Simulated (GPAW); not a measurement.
# A Mn chain with one O atom in line: converging a transmission, part 6 of 6

How do the numerical settings move the conductance of a Mn chain with one O atom in line?

GPAW 26.7.0; GPAW LCAO, PAW setups; Landauer transmission from Green's functions with principal layers (ASE), zero bias.

So far, conductance (G₀): step 2 (the reference run) 1.22; step 18 (grid spacing 0.3 Å) 1.18; step 19 (grid spacing 0.26 Å) 1.21; step 20 (grid spacing 0.22 Å) 1.24; step 21 (grid spacing 0.16 Å) 1.24.

### Step 22. Grid spacing: h = 0.14

Input file run.py:

```python
import json
import numpy as np
from ase import Atoms
from ase.transport.calculators import TransportCalculator
from gpaw import GPAW, FermiDirac
from gpaw.lcao.tools import get_lcao_hamiltonian
from scipy.linalg import eigh

# The junction with lead layers at both ends, along the third cell vector
device = Atoms(
    ['Mn', 'Mn', 'Mn', 'Mn', 'Mn', 'Mn', 'O', 'Mn', 'Mn', 'Mn', 'Mn', 'Mn', 'Mn'],
    positions=[
        [4.50000, 4.50000, 1.25000],
        [4.50000, 4.50000, 3.75000],
        [4.50000, 4.50000, 6.25000],
        [4.50000, 4.50000, 8.75000],
        [4.50000, 4.50000, 11.25000],
        [4.50000, 4.50000, 13.75000],
        [4.50000, 4.50000, 15.43990],
        [4.50000, 4.50000, 17.12980],
        [4.50000, 4.50000, 19.62980],
        [4.50000, 4.50000, 22.12980],
        [4.50000, 4.50000, 24.62980],
        [4.50000, 4.50000, 27.12980],
        [4.50000, 4.50000, 29.62980]],
    cell=[[9.0, 0.0, 0.0], [0.0, 9.0, 0.0], [0.0, 0.0, 30.8798]],
    pbc=True,
    magmoms=[4.0, 4.0, 4.0, 4.0, 4.0, 4.0, 0.0, 4.0, 4.0, 4.0, 4.0, 4.0, 4.0])

# One principal layer of the lead: the first 4 atoms of the device
lead = Atoms(
    ['Mn', 'Mn', 'Mn', 'Mn'],
    positions=[
        [4.50000, 4.50000, 1.25000],
        [4.50000, 4.50000, 3.75000],
        [4.50000, 4.50000, 6.25000],
        [4.50000, 4.50000, 8.75000]],
    cell=[[9.0, 0.0, 0.0], [0.0, 9.0, 0.0], [0.0, 0.0, 10.0]],
    pbc=True,
    magmoms=[4.0, 4.0, 4.0, 4.0])

settings = dict(mode='lcao', basis='dzp', xc='LDA', h=0.14,
                occupations=FermiDirac(0.1), maxiter=250,
                mixer=dict(beta=0.05, nmaxold=8, weight=100.0),
                convergence=dict(density=0.0001))
energies = np.arange(-2, 2 + 1e-9, 0.05)
eta = 0.0001
n1, n2 = 1, 1
# k and -k transmit alike, so half of the mesh across the current serves
mesh = [(i, j) for i in range(n1) for j in range(n2) if (i, j) <= (-i % n1, -j % n2)]
weights = np.array([1 if (i, j) == (-i % n1, -j % n2) else 2 for i, j in mesh]) / (n1 * n2)


def ground_state(atoms, size, txt):
    atoms.calc = GPAW(kpts={'size': size, 'gamma': True}, symmetry={'tolerance': 1e-3}, txt=txt, **settings)
    atoms.get_potential_energy()
    return atoms.calc.get_fermi_level()


def blocks(atoms, fermi, points, nz, cells):
    """H - E_F S and S between cell 0 and the cells above it, at each point across the current."""
    kz = np.arange(nz) / nz
    calc = atoms.calc.fixed_density(kpts=[(*k, z) for k in points for z in kz], symmetry='off', txt=None)
    H, S = get_lcao_hamiltonian(calc)
    H = (H - fermi * S).reshape(len(H), len(points), nz, *S.shape[1:])
    S = S.reshape(H.shape[1:])
    phases = [np.exp(-2j * np.pi * kz * R) / nz for R in cells]
    return [(np.einsum('skzij,z->ksij', H, p), np.einsum('kzij,z->kij', S, p)) for p in phases]


def pair(a, b):
    return np.block([[a, b], [b.T.conj(), a]])


def count_channels(h, s, cells, nk=240):
    """Half the number of times that the lead's bands cross each energy, unfolded to its shortest repeat."""
    b = len(h) // cells
    bands = []
    for k in (np.arange(nk + 1) + 0.5) / nk:
        hk, sk = h[:b, :b].copy(), s[:b, :b].copy()
        for R in range(1, cells):
            phase, block = np.exp(2j * np.pi * k * R), slice(R * b, (R + 1) * b)
            hk += h[:b, block] * phase + (h[:b, block] * phase).T.conj()
            sk += s[:b, block] * phase + (s[:b, block] * phase).T.conj()
        bands.append(eigh(hk, sk, eigvals_only=True))
    below = np.array(bands)[:, :, None] < energies
    return (below[1:] != below[:-1]).sum((0, 1)) / 2


fermi_lead = ground_state(lead, (1, 1, 11), 'lead.txt')
fermi_device = ground_state(device, (1, 1, 3), 'device.txt')
T, channels, eigen, tail, misfit, shifts = [], [], [], 0.0, 0.0, []
for first in range(0, len(mesh), 328):
    points = [(i / n1, j / n2) for i, j in mesh[first:first + 328]]
    (H0k, S0k), (H1k, S1k), (H2k, _) = blocks(lead, fermi_lead, points, 5, range(3))
    [(Hk, Sk)] = blocks(device, fermi_device, points, 2, [0])
    tail = max(tail, abs(H2k).max())
    for H0, S0, H1, S1, H, S in zip(H0k, S0k, H1k, S1k, Hk, Sk):
        n = len(S0)
        # Shift the lead onto the potential of the device's first layer
        shift = ((H[:, 0, 0] - H0[:, 0, 0]) / S0[0, 0]).real.mean()
        shifts.append(shift)
        misfit = max(misfit, abs(H[:, :n, :n] - H0 - shift * S0).max())
        Tk, Ck, Ek = [], [], []
        for s in range(len(H)):
            t = s % len(H0)  # a lead without moments serves both spins
            h1, s1 = pair(H0[t] + shift * S0, H1[t] + shift * S1), pair(S0, S1)
            leads = dict(h1=h1, s1=s1, energies=energies, eta=eta, eta1=eta, eta2=eta)
            calc = TransportCalculator(h=H[s], s=S, eigenchannels=0, **leads)
            Tk.append(calc.get_transmission())
            Ck.append(count_channels(h1, s1, 8))
        T.append(Tk)
        channels.append(Ck)
        eigen.append(Ek)
T, channels = np.array(T), np.array(channels)
mean, open_channels = np.einsum('kse,k->se', T, weights), np.einsum('kse,k->se', channels, weights)

print(f'basis functions: device {len(S)}, principal layer {n}')
print(f'Fermi level: lead {fermi_lead:.4f} eV, device {fermi_device:.4f} eV; lead shifted by {np.mean(shifts):.4f} eV')
print(f'largest coupling past the next layer {tail:.2e} eV, largest misfit of the first layer {misfit:.3f} eV')
print('  E-E_F (eV)   ' + 'T up        T down      channels up  channels down')
for e, t, c in zip(energies, mean.T, open_channels.T):
    print(f'{e:10.3f}  ', *[f'{x:11.4e}' for x in t], *[f'{x:9.4f}' for x in c])

kT = 8.617333e-5 * 77
fine = np.linspace(energies[0], energies[-1], 4001)
both = np.exp(np.interp(fine, energies, np.log(np.maximum(mean.sum(0) * 2 / len(mean), 1e-30))))
fermi = lambda mu: 1 / (1 + np.exp(np.clip((fine - mu) / kT, -200, 200)))
slope = fermi(0) * (1 - fermi(0)) / kT
G = np.trapezoid(both * slope, fine) / 2
seebeck = -np.trapezoid(both * slope * fine, fine) / (2 * G * 77) * 1e6
print(f'conductance at 77 K: {G:.5g} G0 a cell; thermopower {seebeck:.4g} uV/K')
bias = [0.1, 0.2, 0.5, 1.0, 1.5, 2.0]
current = [38.74 * np.trapezoid(both * (fermi(V / 2) - fermi(-V / 2)), fine) for V in bias]
for V, I in zip(bias, current):
    print(f'current from the zero-bias T(E) at {V} V: {I:.5g} uA')
zero = abs(energies).argmin()
json.dump(dict(energies=energies.tolist(), T=mean.tolist(), channels=open_channels.tolist(), G=G, seebeck=seebeck,
               bias=bias, current=current, tail=tail, misfit=misfit, shift=np.mean(shifts), n_device=len(S), n_lead=n,
               fermi=[fermi_lead, fermi_device], energy=device.get_potential_energy(),
               moments=device.get_magnetic_moments().tolist(), mesh=mesh, weights=weights.tolist(),
               T_k=T[:, :, zero].tolist(), eigen=np.array(eigen[0]).tolist()), open('result.json', 'w'))
```

On the command line:

```sh
$ OMP_NUM_THREADS=1 OPENBLAS_NUM_THREADS=1 python run.py
```

What it wrote:

```text
basis functions: device 361, principal layer 116
Fermi level: lead -2.4588 eV, device -2.5613 eV; lead shifted by -0.0129 eV
largest coupling past the next layer 1.48e-07 eV, largest misfit of the first layer 0.059 eV
  E-E_F (eV)   T up        T down      [channel counts left out]
    -2.000    2.1309e+00  4.0983e-02
    -1.950    2.0270e+00  4.2936e-02
    -1.900    1.9187e+00  4.4752e-02
[...]
1.950    2.5617e-01  7.9345e-01
     2.000    2.4944e-01  7.9777e-01
conductance at 77 K: 1.1811 G0 a cell; thermopower -0.2429 uV/K
current from the zero-bias T(E) at 0.1 V: 9.3739 uA
current from the zero-bias T(E) at 0.2 V: 17.818 uA
current from the zero-bias T(E) at 0.5 V: 37.757 uA
current from the zero-bias T(E) at 1.0 V: 70.258 uA
current from the zero-bias T(E) at 1.5 V: 105.22 uA
current from the zero-bias T(E) at 2.0 V: 143.96 uA
```

Wall time 6 min (1 thread of Arm Neoverse V2, shared host); peak memory 3.8 GiB.

Each spin. The transmission, zone mean by energy, zero at the Fermi level:

| energy (eV) | T, spin up | T, spin down |
| --- | --- | --- |
| -2.000 | 2.13 | 0.0410 |
| -1.800 | 1.80 | 0.0480 |
| -1.600 | 1.30 | 0.0527 |
| -1.400 | 0.748 | 0.0558 |
| -1.200 | 0.943 | 0.0574 |
| -1.100 | 0.996 | 0.0578 |
| -1.000 | 0.928 | 0.0580 |
| -0.800 | 0.727 | 0.0578 |
| -0.600 | 0.575 | 0.0584 |
| -0.400 | 0.471 | 0.0658 |
| -0.200 | 0.402 | 0.124 |
| 0.000 | 0.352 | 1.97 |
| 0.200 | 0.315 | 2.47 |
| 0.400 | 0.285 | 2.54 |
| 0.600 | 0.258 | 2.67 |
| 0.800 | 0.322 | 2.76 |
| 1.000 | 0.371 | 2.86 |
| 1.100 | 0.376 | 2.88 |
| 1.200 | 0.372 | 2.71 |
| 1.400 | 0.354 | 1.03 |
| 1.600 | 0.316 | 1.02 |
| 1.800 | 0.271 | 0.720 |
| 2.000 | 0.249 | 0.798 |

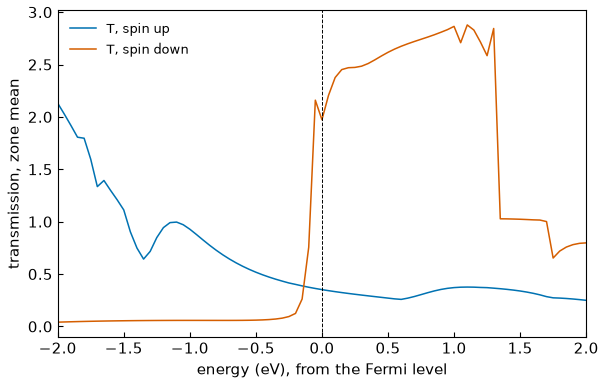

Transmission, zone mean, plotted against energy.

The conductance, 1.18 G₀, lies 3.2 % below that of the base run.

### Step 23. Convergence in the grid spacing

The runs and the base run on one axis.

This step: convergence of the conductance (GPAW 26.7.0).

Table of conductance by grid spacing:

| grid spacing (Å) | conductance (G₀) |
| --- | --- |
| 0.1400 | 1.18 |
| 0.1600 | 1.24 |
| 0.1800 | 1.22 |
| 0.2200 | 1.24 |
| 0.2600 | 1.21 |
| 0.3000 | 1.18 |

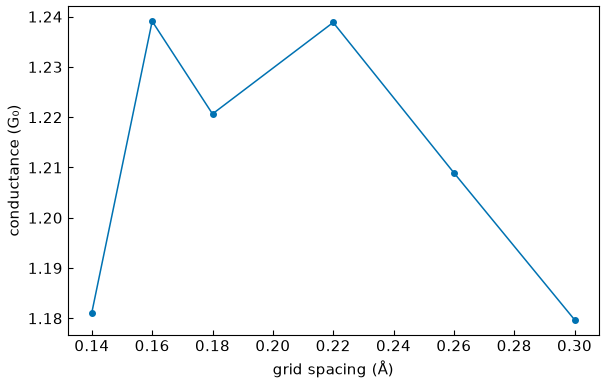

Conductance against grid spacing.

### Step 24. Summary of results

| Item | Value |
| --- | --- |
| conductance at the base settings | 1.22 G₀ |
| range over the k-points along the lead (2 to 30) | 0.698 to 1.25 G₀ |
| range over the smearing (0.01 to 0.4 eV) | 0.374 to 1.46 G₀ |
| range over the broadening (1.0e-6 to 0.05 eV) | 0.220 to 1.23 G₀ |
| range over the grid spacing (0.14 to 0.3 Å) | 1.18 to 1.24 G₀ |

What this shows: At the base settings the conductance, averaged at 77 K, is 1.22 G₀. In the k-points along the lead, the last two values still differ by over 3 %, so convergence isn't shown. The smearing of the SCF moves the conductance between 0.374 and 1.46 G₀; a narrow width also needs more k-points. In the broadening, 1.0e-4 eV already gives the conductance within 3 % of the finest value tried; currents at finite bias may need more. In the grid spacing, the last two values still differ by over 3 %, so convergence isn't shown. T is read at the junction's Fermi level after the lead is aligned to it, so the test of the lead's mesh is blind to a shift of the lead's own level, and the junction's own mesh wasn't varied. Over the ranges tried, the broadening moves it most, counted as a ratio. The geometry was built from estimated bond lengths and not relaxed, so the numbers describe this model structure. The moments started parallel, and no other order was tried; chains of Cr or Mn atoms, among others, may prefer antiparallel neighbours. An evenly spaced straight chain is an idealisation: free chains tend to dimerise, zigzag or, where a band edge lies near the Fermi level, turn magnetic. The currents use the zero-bias T(E) throughout, which holds only while the bias is small against the distance to the nearest feature. One magnetic start was tried; another order may lie lower. The thermopower isn't quoted: it samples T(E) farther from the Fermi level than the conductance does, and the energy grid wasn't tested for it.

[Logs are printed without paths, hosts, clocks, repeated set-up lines and the standing remarks that a program may print on its own settings, such as how far it seeks lower states.]

[Hosts, paths, dates, database ids (printed as entryN), source tags and the programs' standing remarks are cut or masked in the printed files.]
